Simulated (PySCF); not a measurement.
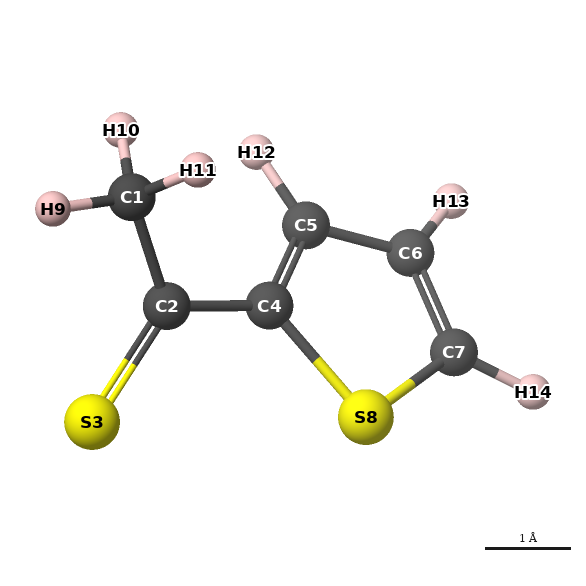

Numbered structure. Geometry: an image of a reaction path computed with GFN2-xTB, not a minimum.

Give the bond lengths.

```tsv
bond	length (Å)	order
C1–C2	1.494	single
C1–H9	1.087	single
C1–H10	1.089	single
C1–H11	1.092	single
C2–S3	1.636	double
C2–C4	1.440	single
C4–C5	1.374	aromatic
C4–S8	1.740	aromatic
C5–C6	1.405	aromatic
C5–H12	1.075	single
C6–C7	1.362	aromatic
C6–H13	1.075	single
C7–S8	1.712	aromatic
C7–H14	1.073	single
```

Time and hardware: the PBE0/pcSseg-1 NMR shielding run behind this (14 atoms in its input) took 25 s on one thread of AMD EPYC 7R43, with a peak memory of 0.85 GiB. The host was shared with other jobs, which can slow a run.
